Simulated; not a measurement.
The input:

```
crystal:
  lattice:
    - [0.0, 4.116273, 0.0]
    - [4.116273, 0.0, 0.0]
    - [2.058136, 2.058136, -4.795591]
  atoms:
    - { symbol: Pd, position: [0.75, 0.25, 0.5] }
    - { symbol: Pd, position: [0.25, 0.75, 0.5] }
    - { symbol: La, position: [0.0, 0.0, 0.0] }
  symmetry: { tolerance: 0.0003 }
kpoints:
  mp_grid: { grid: [9, 9, 7], shift: [0, 0, 0] }
  band_path:
    path:
      - [0.0, 0.0, 0.0]
      - [0.5, 0.5, 0.5]
      - [0.5, 0.5, 0.25]
      - [0.0, 0.5, 0.0]
      - [0.0, 0.0, 0.0]
      - [0.0, 0.0, -0.5]
      - [0.0, 0.40790542, -0.29604729]
    npoints: 8
magnetization:
  spin_polarized: false
scf:
  occupations: { method: fermi_dirac, width: 0.1067 }
  lower_state_search: "off"
  max_iter: 200
hamiltonian:
  pseudopotentials: { kind: paw }
  xc: pbe
basis:
  ecutwfc: 420
  fft_grid_basis: typed
output:
  forces: true
  stress: true
  eigenvalues: true
  bader: true
  populations: true
  elf: true
  write_potential: true
  volumetric_format: npy
  dos:
    e_range: [-12, 8]
    de: 0.05
    projected: { site_lists: { La: [La], Pd: [Pd] } }
checkpoint:
  read: saved_state
```

What will the band structure and density of states look like? The path is Γ–X–P–N–Γ–M–S.

A metal: 1 band crosses the Fermi level along this path. At Γ the nearest levels lie 0.06 eV below and 1.25 eV above the Fermi level. The density of states at the Fermi level is about 2.3 per eV and cell (mean within 0.25 eV), or 0.77 per atom. By projected weight, the states within 0.3 eV of the Fermi level are La 5d (65 %) and Pd 4d (20 %); the projections cover about 85 % of the total there.

The structure was built from a prototype or by substitution, so it need not be a known phase. The cell is at −8 GPa in this functional.

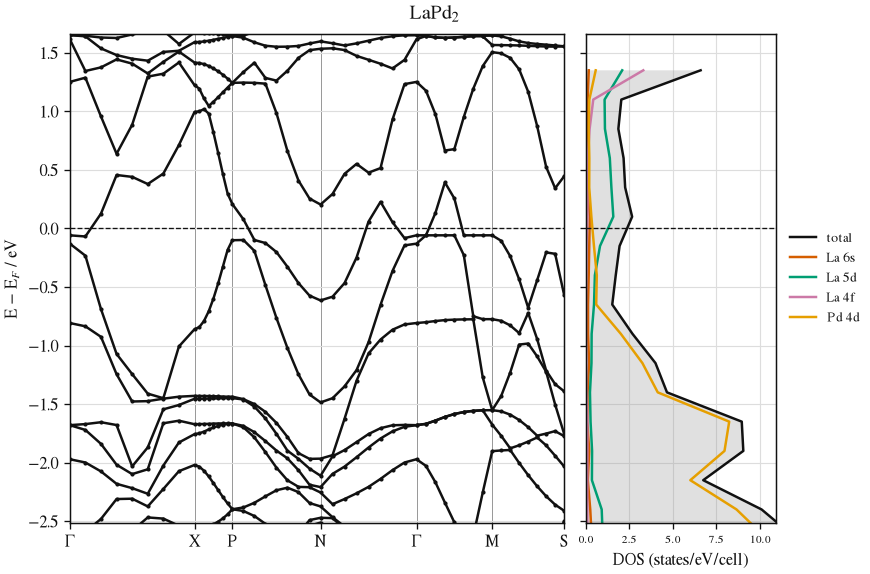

Band structure and density of states. Energies are counted from the Fermi level. The path runs straight from each named point to the next. The partial curves are projected on Löwdin-orthogonalised atomic shells.

The run behind this (3 atoms in its input) took 29 s on one thread (processor not recorded). The program was a development build.
